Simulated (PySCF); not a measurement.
Geometry relaxation of SnH2O2F2 (part 1 of 3)

SnH2O2F2, SMILES [OH][Sn]([OH])([F])[F], computed with PBE0/def2-TZVP, RKS, dispersion D4, core potentials def2-svp (PySCF 2.14.0).

The geometry: force field. Figures and captions count atoms from 1; the log counts them from 0 in places.

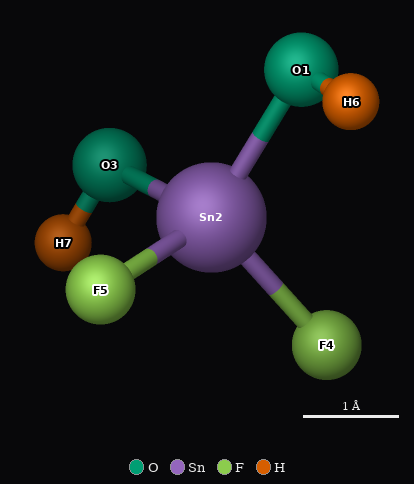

Fig. 1: The starting structure (ball-and-stick view, seen at a tilt; atoms are numbered from 1 in the order of the input). Sticks mark near contacts. Bond lengths as drawn: F–Sn 1.90 to 1.95 Å, H–O 1.01 to 1.04 Å and O–Sn 1.94 to 1.95 Å.

### Input (job.py)
```python
from pyscf import gto, dft
from pyscf.geomopt.geometric_solver import kernel as optimise

mol = gto.M(
    atom='geometry.xyz',
    spin=0,
    ecp={'Sn': 'def2-svp'},
    verbose=3,
    basis='def2-tzvp',
    max_memory=1860,
)

ks = dft.RKS(mol, xc='pbe0')
ks = ks.density_fit(auxbasis='def2-universal-jkfit')
ks.grids.level = 4
ks.conv_tol = 1e-09
ks.disp = 'd4'
ks.max_cycle = 100
converged, mol_eq = optimise(ks, maxsteps=100)
print('converged:', converged)
print(mol_eq.tostring())

ks.reset(mol_eq)
mol = mol_eq
ks.kernel()
e_tot = ks.e_tot
print(f'total energy: {e_tot:.8f} hartree')
```

### File geometry.xyz
```
7

O     -1.248300     0.765600     1.137300
Sn    -0.045100    -0.051300    -0.144500
O      1.694600    -0.263400     0.707900
F     -0.655500    -1.780900    -0.659100
F      0.145500     1.057800    -1.742700
H     -2.146900     0.897900     0.621200
H      2.316900    -0.693700     0.034200
```

Command:
```bash
OMP_NUM_THREADS=1 python job.py
```

### What the program printed
```
#|     Arguments passed to driver run_optimizer():      |#
customengine              <pyscf.geomopt.geometric_solver.PySCFEngine object>
maxiter                   100
----------------------------------------------------------
Custom engine selected.
Bonds will be generated from interatomic distances less than 1.20 times sum of covalent radii
21 internal coordinates being used (instead of 21 Cartesians)
Internal coordinate system (atoms numbered from 1):
Distance 1-2
Distance 1-6
Distance 2-3
Distance 2-4
Distance 2-5
Distance 3-7
Angle 2-1-6
Angle 1-2-3
Angle 1-2-4
Angle 1-2-5
Angle 3-2-4
Angle 3-2-5
Angle 4-2-5
Angle 2-3-7
Dihedral 6-1-2-3
Dihedral 6-1-2-4
Dihedral 6-1-2-5
Dihedral 1-2-3-7
Dihedral 4-2-3-7
Dihedral 5-2-3-7
Translation-X 1-7
Translation-Y 1-7
Translation-Z 1-7
Rotation-A 1-7
Rotation-B 1-7
Rotation-C 1-7
<class 'geometric.internal.Distance'> : 6
<class 'geometric.internal.Angle'> : 8
<class 'geometric.internal.Dihedral'> : 6
<class 'geometric.internal.TranslationX'> : 1
<class 'geometric.internal.TranslationY'> : 1
<class 'geometric.internal.TranslationZ'> : 1
<class 'geometric.internal.RotationA'> : 1
<class 'geometric.internal.RotationB'> : 1
<class 'geometric.internal.RotationC'> : 1
> ===== Optimization Info: ====
> Job type: Energy minimization
> Maximum number of optimization cycles: 100
> Initial / maximum trust radius (Angstrom): 0.100 / 0.300
> Convergence Criteria:
> Will converge when all 5 criteria are reached:
>  |Delta-E| < 1.00e-06
>  RMS-Grad  < 3.00e-04
>  Max-Grad  < 4.50e-04
>  RMS-Disp  < 1.20e-03
>  Max-Disp  < 1.80e-03
> === End Optimization Info ===

Geometry optimization cycle 1
Cartesian coordinates (Angstrom)
 Atom        New coordinates             dX        dY        dZ
   O  -1.248300   0.765600   1.137300    0.000000  0.000000  0.000000
  Sn  -0.045100  -0.051300  -0.144500    0.000000  0.000000  0.000000
   O   1.694600  -0.263400   0.707900   -0.000000  0.000000  0.000000
   F  -0.655500  -1.780900  -0.659100    0.000000  0.000000  0.000000
   F   0.145500   1.057800  -1.742700    0.000000  0.000000  0.000000
   H  -2.146900   0.897900   0.621200    0.000000  0.000000  0.000000
   H   2.316900  -0.693700   0.034200    0.000000  0.000000  0.000000

WARN: Mole.unit (angstrom) is changed to Bohr

converged SCF energy = -565.546163946843
--------------- DFRKS_Scanner gradients ---------------
         x                y                z
0 O     0.0519177783    -0.0043474588     0.0406139986
1 Sn    -0.0136663655    -0.0110760980     0.0029705117
2 O    -0.0165961276     0.0172035227     0.0361049064
3 F     0.0003858898    -0.0047029851     0.0026569805
4 F     0.0044556041     0.0154683176    -0.0177391889
5 H    -0.0499443792     0.0053012727    -0.0345382908
6 H     0.0234243937    -0.0178251338    -0.0299114645
----------------------------------------------
cycle 1: E = -565.546163947  dE = -565.546  norm(grad) = 0.112413
Step    0 : Gradient = 4.249e-02/6.606e-02 (rms/max) Energy = -565.5461639468
Hessian Eigenvalues: 2.30000e-02 2.30000e-02 5.00000e-02 ... 2.50000e-01 4.06235e-01 4.54643e-01

Geometry optimization cycle 2
Cartesian coordinates (Angstrom)
 Atom        New coordinates             dX        dY        dZ
   O  -1.260566   0.763543   1.095387   -0.012266 -0.002057 -0.041913
  Sn  -0.031962  -0.052779  -0.147866    0.013138 -0.001479 -0.003366
   O   1.687932  -0.259398   0.683836   -0.006668  0.004002 -0.024064
   F  -0.656830  -1.754054  -0.703174   -0.001330  0.026846 -0.044074
   F   0.127654   0.991869  -1.703302   -0.017846 -0.065931  0.039398
   H  -2.107061   0.908336   0.653987    0.039839  0.010436  0.032787
   H   2.303752  -0.667106   0.063767   -0.013148  0.026594  0.029567
converged SCF energy = -565.556224018693
--------------- DFRKS_Scanner gradients ---------------
         x                y                z
0 O     0.0018318352     0.0015899826     0.0065624292
1 Sn    -0.0003415313     0.0020807576    -0.0142832632
2 O    -0.0015394743     0.0012819905     0.0032209308
3 F     0.0014567949     0.0009685165     0.0025808428
4 F     0.0003855535    -0.0041402163     0.0092644756
5 H    -0.0006192023    -0.0011521198    -0.0041131451
6 H    -0.0012391882    -0.0006224772    -0.0030663931
----------------------------------------------
cycle 2: E = -565.556224019  dE = -0.0100601  norm(grad) = 0.0203615
Step    1 : Displace = 4.799e-02/7.967e-02 (rms/max) Trust = 1.000e-01 (=) Grad = 7.696e-03/1.444e-02 (rms/max) E (change) = -565.5562240187 (-1.006e-02) Quality = 1.075
Hessian Eigenvalues: 2.29987e-02 2.30006e-02 4.99957e-02 ... 2.50193e-01 4.01774e-01 4.52464e-01

Geometry optimization cycle 3
Cartesian coordinates (Angstrom)
 Atom        New coordinates             dX        dY        dZ
   O  -1.265015   0.759411   1.084224   -0.004449 -0.004132 -0.011163
  Sn  -0.028679  -0.055599  -0.146712    0.003283 -0.002820  0.001154
   O   1.698175  -0.262551   0.683635    0.010243 -0.003153 -0.000202
   F  -0.668253  -1.748781  -0.726809   -0.011423  0.005273 -0.023635
   F   0.114720   0.987287  -1.735732   -0.012934 -0.004582 -0.032430
   H  -2.117166   0.918762   0.679232   -0.010105  0.010425  0.025245
   H   2.334102  -0.668710   0.091633    0.030350 -0.001604  0.027866
converged SCF energy = -565.556864089574
--------------- DFRKS_Scanner gradients ---------------
         x                y                z
0 O    -0.0064519349     0.0021886407    -0.0000279001
1 Sn    -0.0022301191    -0.0015059079    -0.0011059534
2 O     0.0050522064    -0.0019390970    -0.0004158072
3 F     0.0000186883    -0.0012234598     0.0007815776
4 F     0.0007258020     0.0024664795    -0.0021526655
5 H     0.0053963526    -0.0013955672     0.0015461301
6 H    -0.0026267629     0.0014016426     0.0014873454
----------------------------------------------
cycle 3: E = -565.55686409  dE = -0.000640071  norm(grad) = 0.0119259
Step    2 : Displace = 2.610e-02/4.139e-02 (rms/max) Trust = 1.414e-01 (+) Grad = 4.508e-03/6.813e-03 (rms/max) E (change) = -565.5568640896 (-6.401e-04) Quality = 0.936
Hessian Eigenvalues: 2.29810e-02 2.30004e-02 4.99099e-02 ... 2.74836e-01 4.31225e-01 4.74208e-01

Geometry optimization cycle 4
Cartesian coordinates (Angstrom)
 Atom        New coordinates             dX        dY        dZ
   O  -1.258254   0.756125   1.077612    0.006760 -0.003287 -0.006612
  Sn  -0.024053  -0.056607  -0.147214    0.004626 -0.001008 -0.000502
   O   1.695955  -0.259753   0.682560   -0.002220  0.002798 -0.001075
   F  -0.669803  -1.741210  -0.741470   -0.001550  0.007571 -0.014661
   F   0.109903   0.974505  -1.739637   -0.004817 -0.012782 -0.003904
   H  -2.121040   0.924705   0.685996   -0.003875  0.005944  0.006764
   H   2.344384  -0.667547   0.101000    0.010282  0.001163  0.009368
converged SCF energy = -565.557021704606
--------------- DFRKS_Scanner gradients ---------------
         x                y                z
0 O     0.0004153155    -0.0002502334    -0.0003724768
1 Sn    -0.0003736443    -0.0001855698     0.0010807064
2 O     0.0002630459    -0.0004147305    -0.0003870904
3 F     0.0000434584    -0.0002478411     0.0004866445
4 F     0.0001875763     0.0008901265    -0.0005254515
5 H    -0.0005336107     0.0000797294    -0.0001927873
6 H    -0.0001515148     0.0001171153    -0.0000175885
----------------------------------------------
cycle 4: E = -565.557021705  dE = -0.000157615  norm(grad) = 0.00196872
Step    3 : Displace = 1.115e-02/1.524e-02 (rms/max) Trust = 2.000e-01 (+) Grad = 7.441e-04/1.158e-03 (rms/max) E (change) = -565.5570217046 (-1.576e-04) Quality = 1.085
Hessian Eigenvalues: 2.29075e-02 2.30007e-02 4.93447e-02 ... 2.58960e-01 4.43022e-01 5.09500e-01

Geometry optimization cycle 5
Cartesian coordinates (Angstrom)
 Atom        New coordinates             dX        dY        dZ
   O  -1.254044   0.755855   1.076633    0.004211 -0.000269 -0.000979
  Sn  -0.021850  -0.057384  -0.150838    0.002202 -0.000777 -0.003625
   O   1.695606  -0.256690   0.684232   -0.000349  0.003064  0.001672
   F  -0.669409  -1.738713  -0.752220    0.000394  0.002497 -0.010750
   F   0.109364   0.966903  -1.744762   -0.000540 -0.007602 -0.005126
   H  -2.117799   0.927066   0.689702    0.003241  0.002361  0.003706
   H   2.348788  -0.665852   0.108527    0.004403  0.001695  0.007527
converged SCF energy = -565.557042159882
--------------- DFRKS_Scanner gradients ---------------
         x                y                z
0 O    -0.0002537301    -0.0000625544    -0.0005039424
1 Sn     0.0002330344     0.0002864976     0.0001911525
2 O    -0.0001410722    -0.0002093322    -0.0003058585
3 F    -0.0000239303    -0.0001086159     0.0002194952
4 F    -0.0000229487     0.0000245813     0.0003903129
5 H    -0.0001545166     0.0000803761     0.0001707869
6 H     0.0002050427    -0.0000224934    -0.0001128394
----------------------------------------------
cycle 5: E = -565.55704216  dE = -2.04553e-05  norm(grad) = 0.000990583
Step    4 : Displace = 6.776e-03/1.001e-02 (rms/max) Trust = 2.828e-01 (+) Grad = 3.744e-04/5.677e-04 (rms/max) E (change) = -565.5570421599 (-2.046e-05) Quality = 1.253
Hessian Eigenvalues: 2.18733e-02 2.30037e-02 4.18202e-02 ... 3.02165e-01 4.54708e-01 5.03342e-01

Geometry optimization cycle 6
Cartesian coordinates (Angstrom)
 Atom        New coordinates             dX        dY        dZ
   O  -1.245420   0.755164   1.076175    0.008624 -0.000691 -0.000458
  Sn  -0.018541  -0.058239  -0.156209    0.003309 -0.000855 -0.005371
   O   1.694512  -0.251627   0.688170   -0.001094  0.005062  0.003938
   F  -0.666802  -1.736561  -0.764362    0.002607  0.002153 -0.012142
   F   0.111554   0.959700  -1.753955    0.002190 -0.007203 -0.009192
   H  -2.109947   0.928238   0.691934    0.007853  0.001172  0.002231
   H   2.351634  -0.663596   0.119129    0.002846  0.002257  0.010602
converged SCF energy = -565.557054776193
--------------- DFRKS_Scanner gradients ---------------
         x                y                z
0 O    -0.0000221446    -0.0001005580    -0.0003379452
1 Sn     0.0003185407     0.0002364687     0.0002030570
2 O    -0.0003795515    -0.0000494891    -0.0002032078
3 F    -0.0000427966     0.0000820941     0.0000036850
4 F    -0.0001120605    -0.0002167146     0.0003390881
5 H    -0.0000542251     0.0000366724     0.0001112225
6 H     0.0001334327     0.0000010056    -0.0000908015
----------------------------------------------
cycle 6: E = -565.557054776  dE = -1.26163e-05  norm(grad) = 0.0008585
Step    5 : Displace = 8.460e-03/1.088e-02 (rms/max) Trust = 3.000e-01 (+) Grad = 3.245e-04/4.457e-04 (rms/max) E (change) = -565.5570547762 (-1.262e-05) Quality = 1.050
Hessian Eigenvalues: 1.97725e-02 2.30040e-02 3.56619e-02 ... 2.94421e-01 4.53460e-01 4.99873e-01

Geometry optimization cycle 7
Cartesian coordinates (Angstrom)
 Atom        New coordinates             dX        dY        dZ
   O  -1.240886   0.755534   1.075522    0.004534  0.000370 -0.000653
  Sn  -0.015875  -0.058385  -0.159506    0.002666 -0.000146 -0.003297
   O   1.695470  -0.248762   0.690806    0.000958  0.002865  0.002636
   F  -0.662988  -1.736774  -0.768842    0.003814 -0.000213 -0.004479
   F   0.115729   0.957546  -1.758900    0.004175 -0.002154 -0.004945
   H  -2.105532   0.928769   0.691288    0.004415  0.000531 -0.000646
   H   2.353742  -0.663293   0.125046    0.002109  0.000303  0.005917
converged SCF energy = -565.557057191613
--------------- DFRKS_Scanner gradients ---------------
         x                y                z
0 O     0.0000015973     0.0000255269     0.0001077450
1 Sn     0.0000852762     0.0000485008    -0.0000913905
2 O    -0.0000552202    -0.0000347053     0.0000587317
3 F    -0.0000598261     0.0000321399    -0.0000635620
4 F    -0.0000817279    -0.0001222848     0.0000885882
5 H    -0.0001006051     0.0000156352    -0.0000073734
6 H     0.0000584841     0.0000254556    -0.0000747301
----------------------------------------------
cycle 7: E = -565.557057192  dE = -2.41542e-06  norm(grad) = 0.000310079
Step    6 : Displace = 3.515e-03/4.273e-03 (rms/max) Trust = 3.000e-01 (=) Grad = 1.172e-04/1.717e-04 (rms/max) E (change) = -565.5570571916 (-2.415e-06) Quality = 0.789
Hessian Eigenvalues: 1.47776e-02 2.29914e-02 3.11503e-02 ... 2.91286e-01 4.53324e-01 4.95432e-01

Geometry optimization cycle 8
Cartesian coordinates (Angstrom)
 Atom        New coordinates             dX        dY        dZ
   O  -1.237912   0.756050   1.073647    0.002974  0.000516 -0.001875
  Sn  -0.012971  -0.058097  -0.161117    0.002903  0.000287 -0.001611
   O   1.696932  -0.246842   0.692463    0.001463  0.001920  0.001657
   F  -0.658500  -1.737290  -0.769823    0.004489 -0.000517 -0.000981
   F   0.120568   0.957149  -1.761240    0.004839 -0.000397 -0.002340
   H  -2.102276   0.928955   0.688964    0.003256  0.000186 -0.002324
   H   2.355415  -0.663867   0.128934    0.001673 -0.000574  0.003889
converged SCF energy = -565.557057681094
--------------- DFRKS_Scanner gradients ---------------
         x                y                z
0 O    -0.0000187929     0.0000298145     0.0001142378
1 Sn    -0.0000421536    -0.0000414541    -0.0000019192
2 O    -0.0000177054    -0.0000394432     0.0000776328
3 F    -0.0000447465     0.0000231722    -0.0000444468
4 F    -0.0000409682    -0.0000061117    -0.0000834033
5 H     0.0000552489    -0.0000377798     0.0000006738
6 H    -0.0000366613     0.0000627033    -0.0000464587
----------------------------------------------
cycle 8: E = -565.557057681  dE = -4.89481e-07  norm(grad) = 0.000225363
Step    7 : Displace = 1.459e-03/2.092e-03 (rms/max) Trust = 3.000e-01 (=) Grad = 8.518e-05/1.196e-04 (rms/max) E (change) = -565.5570576811 (-4.895e-07) Quality = 0.464
Hessian Eigenvalues: 5.39992e-03 2.29737e-02 2.85380e-02 ... 3.28848e-01 4.53459e-01 5.42746e-01

Geometry optimization cycle 9
Cartesian coordinates (Angstrom)
 Atom        New coordinates             dX        dY        dZ
   O  -1.231172   0.758080   1.067349    0.006740  0.002029 -0.006298
  Sn  -0.004056  -0.057068  -0.164622    0.008916  0.001029 -0.003505
   O   1.702755  -0.242198   0.696507    0.005823  0.004644  0.004044
   F  -0.645200  -1.738706  -0.771179    0.013300 -0.001415 -0.001356
   F   0.134628   0.956294  -1.766013    0.014060 -0.000855 -0.004773
   H  -2.095034   0.930153   0.681274    0.007242  0.001198 -0.007690
   H   2.361676  -0.666460   0.139145    0.006261 -0.002593  0.010211
converged SCF energy = -565.557058119791
--------------- DFRKS_Scanner gradients ---------------
         x                y                z
0 O     0.0000172124     0.0000413411     0.0002076179
1 Sn    -0.0002691678    -0.0001644998    -0.0000478013
2 O     0.0001501826    -0.0000742788     0.0001305790
3 F    -0.0000192302    -0.0000160174     0.0000046363
4 F     0.0000347982     0.0001562247    -0.0002851862
5 H     0.0001071487    -0.0000669828    -0.0000079565
6 H    -0.0001509869     0.0001175295     0.0000109354
```

Cost: the PySCF run behind this (7 atoms in its input) took 24 min of wall time on one thread of AMD EPYC (Zen 3). The host was shared, so the time is rough.
